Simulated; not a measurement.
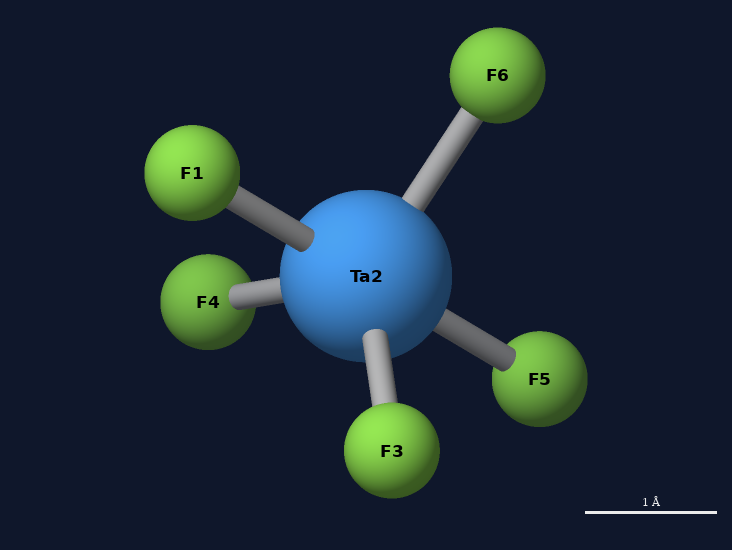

The atoms are numbered. The species is neutral and a spin singlet. The computed structure is the end point of a PBE0-D4/def2-TZVP optimisation.

Describe the coordination of atom 2.

Answer. Ta2 has 5 neighbours (F1 at 1.88, F3 at 1.85, F4 at 1.85, F5 at 1.88, F6 at 1.85 Å); the arrangement is trigonal bipyramidal.

A run of the PBE0-D4/def2-TZVP relaxation behind this (6 atoms in its input) took 11 s (wall time) on 4 threads of Intel Xeon Platinum 8488C. The host was shared with other jobs. The program was a development build.
